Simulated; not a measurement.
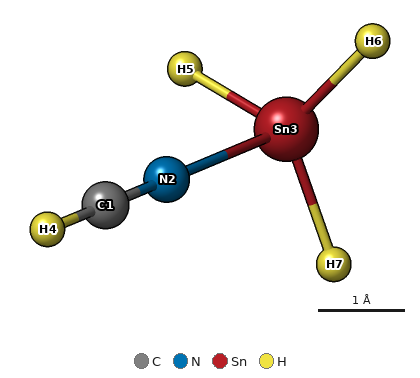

*The structure as given in the input (ball-and-stick view, seen at a tilt; atoms are numbered from 1 in the order of the input). Sticks mark near contacts.*

Bond lengths as drawn: C–H 1.10 Å, C–N 1.16 Å, H–Sn 1.71 Å and N–Sn 2.26 Å.

## Geometry relaxation of CH4NSn (charge +1)

System: CH4NSn, charge +1, SMILES [CH+]=[N][SnH3].
Method: RKS PBE0-D4/def2-TZVP.

Figures and captions count atoms from 1; the log counts them from 0 in places.

**Input**
```yaml
crystal:
  periodic: [false, false, false]
  atoms:
    - { symbol: C, position_ang: [-0.663999, -1.859018, 0.554643] }
    - { symbol: "N", position_ang: [-0.288877, -0.808149, 0.239296] }
    - { symbol: Sn, position_ang: [0.444681, 1.242543, -0.370182] }
    - { symbol: H, position_ang: [-1.021935, -2.851682, 0.849538] }
    - { symbol: H, position_ang: [-0.344843, 1.298509, -1.88255] }
    - { symbol: H, position_ang: [-0.237375, 2.097429, 0.940452] }
    - { symbol: H, position_ang: [2.112337, 0.880378, -0.331187] }
total_charge: 1
basis:
  gaussian: { orbitals: def2-TZVP }
hamiltonian:
  xc: pbe0
  dispersion: d4
output:
  forces: true
relax:
  f_tol: 0.003
  max_steps: 120
```

Launched with:
```bash
dft run input.yaml --threads 1 --pin off --max-ram 2560MiB --backend cpu --events-out ev --progress --plain --runs-dir out
```

**The program's output**
```
The last accepted step is kept in [file] (removed where the run ends without a failure and the disk answers)
Engine: dft, aarch64-unknown-linux-gnu
Functional definition: PBE0
  parameter a = 0.25
  parameter kappa = 0.804
  parameter beta = 0.06672455060314922
  exchange = (1 - a)*pbe_x(kappa = kappa, mu = beta*pi^2/3) + a*exact_x
  correlation = pbe_c(beta = beta)
972 factors; their error is unknown
mean field evaluation 1: about -8404.2532 eV, gradient 6.7e1 eV
mean field evaluation 2: about -8382.8660 eV, gradient 1.1e2 eV
mean field evaluation 4: about -8412.9256 eV, gradient 6.1e0 eV
mean field evaluation 8: about -8413.0886 eV, gradient 3.4e-1 eV
mean field evaluation 16: about -8413.0887 eV, gradient 1.1e-5 eV
mean field -8413.08872764 eV, -309.1753081442 hartree, gradient 1.1e-5 eV, S^2 0.000000; 0 other end points of the search recorded, 0 dependent functions left out
the calculation of the forces begins
reference -8413.08876401 eV, -309.1753094808 hartree; 19, 19 occupied and 117, 117 virtual orbitals, 972 factors
relax step   1: F+E_penalty+E_count = -8413.16845964 eV  Δ(F+E_penalty+E_count) = +0.000e0 eV  max|allowed force component| = 2.118e0 eV/Å  Δτ_max = 0.0000 Å  (26 SCF iters, accepted)
these checks for a lower state are left out or cut short: starts, cluster_reference, orbital_swaps, neighbouring_geometries, increment
972 factors; their error is unknown
mean field -8413.13613224 eV, -309.1770502312 hartree, gradient 2.7e-5 eV, S^2 0.000000; 0 other end points of the search recorded, 0 dependent functions left out
the calculation of the forces begins
reference -8413.13616816 eV, -309.1770515512 hartree; 19, 19 occupied and 117, 117 virtual orbitals, 972 factors
relax step   2: F+E_penalty+E_count = -8413.21695546 eV  Δ(F+E_penalty+E_count) = -4.850e-2 eV  max|allowed force component| = 3.711e-1 eV/Å  Δτ_max = 0.0500 Å  (29 SCF iters, accepted)
these checks for a lower state are left out or cut short: starts, cluster_reference, orbital_swaps, neighbouring_geometries, increment
972 factors; their error is unknown
mean field -8413.14111704 eV, -309.1772334195 hartree, gradient 1.1e-5 eV, S^2 0.000000; 0 other end points of the search recorded, 0 dependent functions left out
the calculation of the forces begins
reference -8413.14115304 eV, -309.1772347423 hartree; 19, 19 occupied and 117, 117 virtual orbitals, 972 factors
relax step   3: F+E_penalty+E_count = -8413.22182022 eV  Δ(F+E_penalty+E_count) = -4.865e-3 eV  max|allowed force component| = 2.390e-2 eV/Å  Δτ_max = 0.0127 Å  (28 SCF iters, accepted)
these checks for a lower state are left out or cut short: starts, cluster_reference, orbital_swaps, neighbouring_geometries, increment
972 factors; their error is unknown
mean field evaluation 32: about -8413.0618 eV, gradient 1.2e-4 eV
mean field -8413.14111446 eV, -309.1772333244 hartree, gradient 1.0e-5 eV, S^2 0.000000; 0 other end points of the search recorded, 0 dependent functions left out
the calculation of the forces begins
reference -8413.14115045 eV, -309.1772346471 hartree; 19, 19 occupied and 117, 117 virtual orbitals, 972 factors
relax step   4: F+E_penalty+E_count = -8413.22183666 eV  Δ(F+E_penalty+E_count) = -1.644e-5 eV  max|allowed force component| = 6.862e-3 eV/Å  Δτ_max = 0.0018 Å  (29 SCF iters, accepted)
these checks for a lower state are left out or cut short: starts, cluster_reference, orbital_swaps, neighbouring_geometries, increment
972 factors; their error is unknown
mean field -8413.14112736 eV, -309.1772337985 hartree, gradient 9.6e-6 eV, S^2 0.000000; 0 other end points of the search recorded, 0 dependent functions left out
the calculation of the forces begins
reference -8413.14116335 eV, -309.1772351212 hartree; 19, 19 occupied and 117, 117 virtual orbitals, 972 factors
relax step   5: F+E_penalty+E_count = -8413.22184191 eV  Δ(F+E_penalty+E_count) = -5.256e-6 eV  max|allowed force component| = 6.082e-3 eV/Å  Δτ_max = 0.0007 Å  (29 SCF iters, accepted)
these checks for a lower state are left out or cut short: starts, cluster_reference, orbital_swaps, neighbouring_geometries, increment
972 factors; their error is unknown
mean field -8413.14113255 eV, -309.1772339894 hartree, gradient 1.0e-5 eV, S^2 0.000000; 0 other end points of the search recorded, 0 dependent functions left out
the calculation of the forces begins
reference -8413.14116855 eV, -309.1772353122 hartree; 19, 19 occupied and 117, 117 virtual orbitals, 972 factors
relax step   6: F+E_penalty+E_count = -8413.22184698 eV  Δ(F+E_penalty+E_count) = -5.062e-6 eV  max|allowed force component| = 2.599e-4 eV/Å  Δτ_max = 0.0009 Å  (31 SCF iters, accepted)
972 factors; their error is unknown
mean field evaluation 64: about -8413.0617 eV, gradient 2.5e-1 eV
```

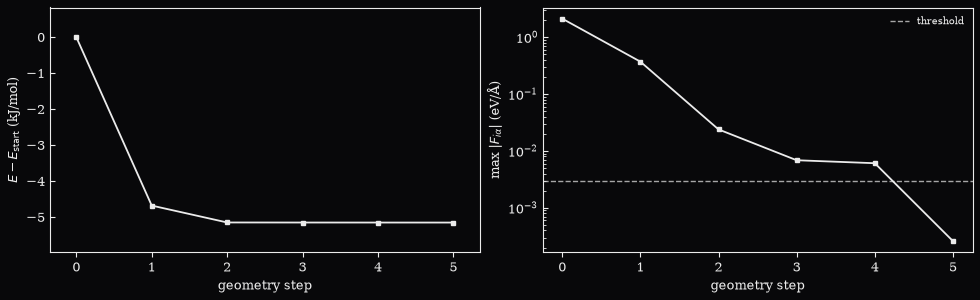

*Progress of the relaxation, step by step (the first geometry is step 0 here and step 1 in the log).*

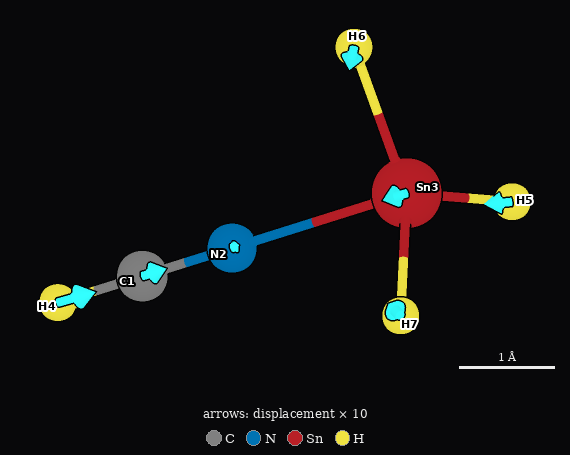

*The starting structure with the displacements as teal arrows, magnified 10 times (ball-and-stick view, seen at a tilt). The two geometries are laid on each other by the best rigid fit.*

The atom that moves furthest after the best rigid fit is H4 (0.051 Å). By element the largest moves are H 0.051 Å, Sn 0.034 Å, C 0.033 Å, N 0.011 Å. Among the contacts that change: N2–Sn3 2.262 → 2.217 Å, Sn3–H5 1.707 → 1.684 Å, C1–N2 1.160 → 1.138 Å, C1–H4 1.096 → 1.077 Å. Over 5 geometry steps the energy falls by 5.15 kJ/mol. Largest force component: 2.1 eV/Å at the start, 0.00026 eV/Å at the end. (Atoms are counted from 1 in the order of the input.)

```
mean field -8413.14113255 eV, -309.1772339894 hartree, gradient 9.8e-6 eV, S^2 0.000000; 1 other end points of the search recorded, 0 dependent functions left out
the calculation of the forces begins
reference -8413.14116855 eV, -309.1772353122 hartree; 19, 19 occupied and 117, 117 virtual orbitals, 972 factors
Total energy: -8413.22188297 eV, -309.1802015125 hartree
Atom 0 at    -0.654618    -1.829362     0.544599 Å, force    -0.000020     0.000034    -0.000052 eV/Å
Atom 1 at    -0.285394    -0.797431     0.237266 Å, force     0.000114     0.000260     0.000001 eV/Å
Atom 2 at     0.433771     1.212211    -0.360887 Å, force    -0.000095    -0.000181    -0.000012 eV/Å
Atom 3 at    -1.003936    -2.805628     0.835345 Å, force    -0.000042    -0.000162     0.000042 eV/Å
Atom 4 at    -0.339503     1.280830    -1.855724 Å, force     0.000020     0.000015     0.000005 eV/Å
Atom 5 at    -0.232807     2.070404     0.926117 Å, force     0.000016     0.000018     0.000011 eV/Å
Atom 6 at     2.082476     0.868986    -0.326707 Å, force     0.000006     0.000017     0.000005 eV/Å
Dipole moment:    -0.336859    -0.941404     0.280302 e Å
```

**Trajectory as extended XYZ (Å, eV, eV/Å), 6 frames, from step=1 to step=6**
```
7
Properties=species:S:1:pos:R:3:forces:R:3 step=1 energy=-8413.16846
C    -0.6640   -1.8590    0.5546    0.6287   1.7995  -0.5517
N    -0.2889   -0.8081    0.2393   -0.7501  -2.1176   0.6416
Sn    0.4447    1.2425   -0.3702   -0.0664  -0.1849   0.0550
H    -1.0219   -2.8517    0.8495    0.2187   0.5898  -0.1706
H    -0.3448    1.2985   -1.8825    0.1545  -0.0047   0.2899
H    -0.2374    2.0974    0.9405    0.1341  -0.1582  -0.2549
H     2.1123    0.8804   -0.3312   -0.3195   0.0760  -0.0093
7
Properties=species:S:1:pos:R:3:forces:R:3 step=2 energy=-8413.21695
C    -0.6525   -1.8263    0.5446   -0.1432  -0.3711   0.1017
N    -0.2847   -0.7961    0.2359    0.0807   0.2121  -0.0581
Sn    0.4348    1.2152   -0.3619   -0.0325  -0.0907   0.0263
H    -1.0053   -2.8065    0.8359    0.0643   0.1640  -0.0446
H    -0.3336    1.2801   -1.8442   -0.0946   0.0130  -0.1870
H    -0.2282    2.0623    0.9166   -0.0813   0.1110   0.1587
H     2.0696    0.8712   -0.3269    0.2065  -0.0383   0.0030
7
Properties=species:S:1:pos:R:3:forces:R:3 step=3 energy=-8413.22182
C    -0.6540   -1.8300    0.5456   -0.0174  -0.0239  -0.0007
N    -0.2856   -0.7983    0.2368    0.0087   0.0122   0.0008
Sn    0.4338    1.2122   -0.3610   -0.0017  -0.0046   0.0011
H    -1.0051   -2.8064    0.8358    0.0111   0.0182  -0.0018
H    -0.3388    1.2821   -1.8556   -0.0043  -0.0013  -0.0067
H    -0.2326    2.0702    0.9256   -0.0037   0.0027   0.0066
H     2.0822    0.8701   -0.3270    0.0073  -0.0033   0.0007
7
Properties=species:S:1:pos:R:3:forces:R:3 step=4 energy=-8413.22184
C    -0.6537   -1.8289    0.5451   -0.0069   0.0012  -0.0068
N    -0.2852   -0.7971    0.2366    0.0023  -0.0037   0.0048
Sn    0.4339    1.2125   -0.3611   -0.0009  -0.0023   0.0004
H    -1.0044   -2.8049    0.8352    0.0037  -0.0002   0.0031
H    -0.3397    1.2806   -1.8558    0.0010   0.0017   0.0004
H    -0.2333    2.0694    0.9266    0.0010   0.0014  -0.0013
H     2.0824    0.8684   -0.3266   -0.0003   0.0019  -0.0005
7
Properties=species:S:1:pos:R:3:forces:R:3 step=5 energy=-8413.22184
C    -0.6540   -1.8294    0.5452   -0.0055   0.0020  -0.0061
N    -0.2854   -0.7975    0.2368    0.0030  -0.0003   0.0031
Sn    0.4338    1.2122   -0.3610   -0.0001  -0.0002  -0.0001
H    -1.0044   -2.8054    0.8354    0.0026  -0.0016   0.0031
H    -0.3394    1.2812   -1.8559    0.0003   0.0000   0.0005
H    -0.2330    2.0699    0.9263    0.0003  -0.0001  -0.0005
H     2.0825    0.8690   -0.3268   -0.0005   0.0002   0.0000
7
Properties=species:S:1:pos:R:3:forces:R:3 step=6 energy=-8413.22185
C    -0.6546   -1.8294    0.5446    0.0000   0.0000  -0.0001
N    -0.2854   -0.7974    0.2373    0.0001   0.0003   0.0000
Sn    0.4338    1.2122   -0.3609   -0.0001  -0.0002   0.0000
H    -1.0039   -2.8056    0.8353    0.0000  -0.0002   0.0000
H    -0.3395    1.2808   -1.8557    0.0000   0.0000   0.0000
H    -0.2328    2.0704    0.9261    0.0000   0.0000   0.0000
H     2.0825    0.8690   -0.3267    0.0000   0.0000   0.0000
```

**Results in brief**

- outcome: converged
- total energy: −8413.2219 eV
- mean-field energy: −8413.1412 eV
- largest force (length of the vector) at the end: under 0.001 eV/Å
- hardware: 1 thread of Arm Neoverse N1, 98 GiB of memory available, shared host
- wall time: 51 s
- peak memory: 0.23 GiB
